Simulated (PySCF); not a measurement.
# MP2/aug-pc-1 run of C4H7F (SMILES C/C=C/CF)

What is the vertical ionisation energy of C4H7F at MP2/aug-pc-1? The job is set up through a Python script.

The calculation is run with PySCF 2.14.0.

### 1 Starting point

C4H7F has 12 atoms, charge 0, and is taken as a singlet. SMILES: `C/C=C/CF`. Geometry: relaxed at GFN2-xTB. This is one conformer, not always the lowest.

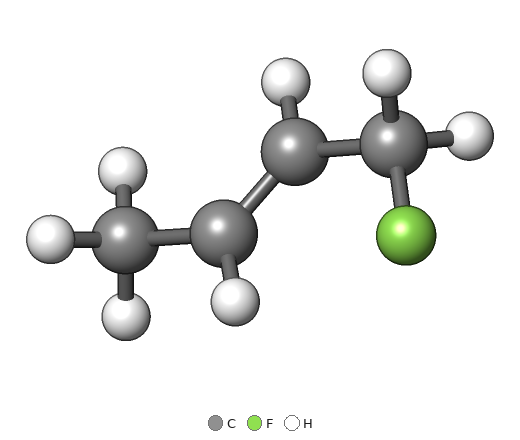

Viewed from a chosen angle; carbon grey, fluorine green, hydrogen white.

### 2 A single-point energy at MP2/aug-pc-1

start.xyz

```xyz
12
C4H7F
C     -1.033350     1.148750     1.197850
C     -0.614270     0.141790     0.182340
C      0.639870    -0.102070    -0.156880
C      1.072100    -1.116840    -1.166950
F      0.007690    -1.737920    -1.771360
H     -0.179210     1.704300     1.575120
H     -1.746670     1.847090     0.762790
H     -1.526800     0.652010     2.032240
H     -1.413210    -0.412710    -0.289970
H      1.461610     0.433730     0.298140
H      1.671090    -1.907880    -0.696250
H      1.661130    -0.650250    -1.967070
```

calc.py

```python
from pyscf import gto, scf, mp

mol = gto.Mole()
mol.atom = 'start.xyz'
mol.max_memory = 1860
mol.charge = 0
mol.verbose = 4
mol.basis = 'aug-pc-1'
mol.build()

calc0 = scf.RHF(mol)
calc0.conv_tol = 1e-10
calc0.kernel()
if not calc0.converged:
    calc0 = calc0.newton().run(calc0.mo_coeff, calc0.mo_occ)

pt = mp.MP2(calc0, frozen=5).run()
energy = pt.e_tot
print('Final energy', energy)
```

Run with:

```
$ OMP_NUM_THREADS=1 python calc.py
```

Output:

```text
PySCF version 2.14.0

[INPUT] num. atoms = 12
[INPUT] num. electrons = 40
[INPUT] charge = 0
[INPUT] spin (= nelec alpha-beta = 2S) = 0
[INPUT] symmetry False subgroup None
[INPUT] Mole.unit = angstrom
[INPUT] Symbol           X                Y                Z      unit          X                Y                Z       unit  Magmom
[INPUT]  1 C     -1.033350000000   1.148750000000   1.197850000000 AA   -1.952748490819   2.170822885594   2.263608438310 Bohr   0.0
[INPUT]  2 C     -0.614270000000   0.141790000000   0.182340000000 AA   -1.160802066537   0.267944267202   0.344572661553 Bohr   0.0
[INPUT]  3 C      0.639870000000  -0.102070000000  -0.156880000000 AA    1.209179055325  -0.192884345534  -0.296460234422 Bohr   0.0
[INPUT]  4 C      1.072100000000  -1.116840000000  -1.166950000000 AA    2.025975378146  -2.110521724959  -2.205215901061 Bohr   0.0
[INPUT]  5 F      0.007690000000  -1.737920000000  -1.771360000000 AA    0.014531993898  -3.284192826404  -3.347385268010 Bohr   0.0
[INPUT]  6 H     -0.179210000000   1.704300000000   1.575120000000 AA   -0.338657818783   3.220660234096   2.976545413325 Bohr   0.0
[INPUT]  7 H     -1.746670000000   1.847090000000   0.762790000000 AA   -3.300727929994   3.490494227423   1.441464190557 Bohr   0.0
[INPUT]  8 H     -1.526800000000   0.652010000000   2.032240000000 AA   -2.885233846986   1.232120330478   3.840377019386 Bohr   0.0
[INPUT]  9 H     -1.413210000000  -0.412710000000  -0.289970000000 AA   -2.670579856497  -0.779908868869  -0.547963884340 Bohr   0.0
[INPUT] 10 H      1.461610000000   0.433730000000   0.298140000000 AA    2.762042600926   0.819630912008   0.563402946778 Bohr   0.0
[INPUT] 11 H      1.671090000000  -1.907880000000  -0.696250000000 AA    3.157902429499  -3.605370678535  -1.315721814228 Bohr   0.0
[INPUT] 12 H      1.661130000000  -0.650250000000  -1.967070000000 AA    3.139080757299  -1.228794412498  -3.717223567848 Bohr   0.0

nuclear repulsion = 169.745230836499
number of shells = 29
number of NR pGTOs = 242
number of NR cGTOs = 178
basis = aug-pc-1
ecp = {}

******** <class 'pyscf.scf.hf.RHF'> ********
method = RHF
initial guess = minao
damping factor = 0
level_shift factor = 0
DIIS = <class 'pyscf.scf.diis.CDIIS'>
diis_start_cycle = 1
diis_space = 8
diis_damp = 0
SCF conv_tol = 1e-10
SCF conv_tol_grad = None
SCF max_cycles = 50
direct_scf = True
direct_scf_tol = 1e-13
Set gradient conv threshold to 1e-05
Initial guess from minao.
init E= -255.68950284812
  HOMO = -0.238924878681775  LUMO = 0.0271035865283116  gap/eV = 7.23900
cycle= 1 E= -254.827078499533  delta_E= 0.862  |g|= 0.536  |ddm|= 6.03
  HOMO = -0.380444831173884  LUMO = 0.0260892861989213  gap/eV = 11.06236
cycle= 2 E= -254.893627040463  delta_E= -0.0665  |g|= 0.278  |ddm|= 1.38
  HOMO = -0.358305313181468  LUMO = 0.0304492164104169  gap/eV = 10.57855
cycle= 3 E= -254.907524906704  delta_E= -0.0139  |g|= 0.0668  |ddm|= 0.49
  HOMO = -0.355263420736814  LUMO = 0.0308939514848314  gap/eV = 10.50788
cycle= 4 E= -254.908794433708  delta_E= -0.00127  |g|= 0.015  |ddm|= 0.197
  HOMO = -0.356654599143346  LUMO = 0.0309115379181665  gap/eV = 10.54621
cycle= 5 E= -254.908860868011  delta_E= -6.64e-05  |g|= 0.00289  |ddm|= 0.0406
  HOMO = -0.356559645539991  LUMO = 0.0308570476020761  gap/eV = 10.54215
cycle= 6 E= -254.908865622974  delta_E= -4.75e-06  |g|= 0.00109  |ddm|= 0.0164
  HOMO = -0.356474352305328  LUMO = 0.0308808878406063  gap/eV = 10.54047
cycle= 7 E= -254.908866143077  delta_E= -5.2e-07  |g|= 0.000349  |ddm|= 0.0048
  HOMO = -0.356461793986573  LUMO = 0.0308849287118604  gap/eV = 10.54024
cycle= 8 E= -254.908866211305  delta_E= -6.82e-08  |g|= 0.000116  |ddm|= 0.00156
  HOMO = -0.356455955499501  LUMO = 0.0308857925284381  gap/eV = 10.54011
cycle= 9 E= -254.908866218127  delta_E= -6.82e-09  |g|= 2.6e-05  |ddm|= 0.000544
  HOMO = -0.356452147048428  LUMO = 0.0308864622249254  gap/eV = 10.54002
cycle= 10 E= -254.908866218558  delta_E= -4.31e-10  |g|= 1e-05  |ddm|= 0.000141
  HOMO = -0.356453861037966  LUMO = 0.0308865750978353  gap/eV = 10.54007
cycle= 11 E= -254.908866218628  delta_E= -6.96e-11  |g|= 3.63e-06  |ddm|= 6.04e-05
  HOMO = -0.356453219653982  LUMO = 0.0308866291471606  gap/eV = 10.54005
Extra cycle  E= -254.908866218635  delta_E= -6.76e-12  |g|= 1.53e-06  |ddm|= 1.43e-05
converged SCF energy = -254.908866218635

******** <class 'pyscf.mp.mp2.RMP2'> ********
nocc = 15, nmo = 173
frozen orbitals 5
E(RMP2) = -255.666583469949  E_corr = -0.757717251314816
E(SCS-RMP2) = -255.658036525363  E_corr = -0.749170306728207
E_corr(same-spin) = -0.18471968636489
E_corr(oppo-spin) = -0.572997564949925
Final energy -255.66658346994942
```

Wall time 19 s (1 thread of Arm Neoverse V1, shared host); peak memory 1.4 GiB.

### 3 The doublet cation at the same level

input.py

```python
from pyscf import gto, scf, mp

system = gto.M(
    atom='''
C     -1.033350     1.148750     1.197850
C     -0.614270     0.141790     0.182340
C      0.639870    -0.102070    -0.156880
C      1.072100    -1.116840    -1.166950
F      0.007690    -1.737920    -1.771360
H     -0.179210     1.704300     1.575120
H     -1.746670     1.847090     0.762790
H     -1.526800     0.652010     2.032240
H     -1.413210    -0.412710    -0.289970
H      1.461610     0.433730     0.298140
H      1.671090    -1.907880    -0.696250
H      1.661130    -0.650250    -1.967070
''',
    max_memory=1860,
    charge=1,
    verbose=4,
    basis='aug-pc-1',
    spin=1,
)

mf = scf.UHF(system)
mf.conv_tol = 1e-10
mf.kernel()
if not mf.converged:
    mf = mf.newton().run(mf.mo_coeff, mf.mo_occ)

pt = mp.MP2(mf, frozen=5).run()
e_final = pt.e_tot
print('E = %.10f Eh' % e_final)
```

Run with:

```
$ OMP_NUM_THREADS=1 python input.py
```

Output:

```text
PySCF version 2.14.0

[... 108 lines left out ...]
converged SCF energy = -254.604773224816  <S^2> = 0.75563634  2S+1 = 2.0056284
[... 1 line left out ...]
******** <class 'pyscf.mp.ump2.UMP2'> ********
nocc = (np.int64(15), np.int64(14)), nmo = (173, 173)
frozen orbitals 5
E(UMP2) = -255.308947327194  E_corr = -0.704174102377829
E(SCS-UMP2) = -255.302174920074  E_corr = -0.697401695257889
E_corr(same-spin) = -0.170316031840969
E_corr(oppo-spin) = -0.53385807053686
E = -255.3089473272 Eh
```

Run time: 66 s. Hardware: 1 thread of Arm Neoverse V1, shared host; peak memory 2 GiB.

### 4 Results

At MP2/aug-pc-1, 5 core orbitals frozen:

| quantity | value |
| --- | --- |
| singlet C4H7F: total energy | -255.66658 Eh |
| singlet C4H7F: dipole moment (Hartree–Fock density) | 1.84 D |
| singlet C4H7F: HOMO energy (Hartree–Fock orbitals) | -9.70 eV |
| singlet C4H7F: LUMO energy (Hartree–Fock orbitals) | 0.84 eV |
| singlet C4H7F: HOMO–LUMO gap (Hartree–Fock orbitals) | 10.54 eV |
| singlet C4H7F: correlation energy (5 core orbitals frozen) | -757.7 mEh |
| doublet cation: total energy | -255.30895 Eh |
| doublet cation: HOMO energy (Hartree–Fock orbitals) (highest over α and β) | -18.09 eV |
| doublet cation: LUMO energy (Hartree–Fock orbitals) (lowest over α and β) | -6.94 eV |
| doublet cation: correlation energy (5 core orbitals frozen) | -704.2 mEh |
| doublet cation: ⟨S²⟩ of the reference determinant | 0.756 |
| vertical ionisation energy (to the doublet cation) | 9.732 eV |

In words: The vertical ionisation energy comes to 9.73 eV (939 kJ/mol). Mulliken charges (singlet C4H7F) of the mean-field density run from -0.90 on F5 to +0.50 on C4; in a basis this large or diffuse they mean little. Mulliken charges (doublet cation) of the mean-field density run from -0.90 on C1 to +0.45 on H8; in a basis this large or diffuse they mean little.
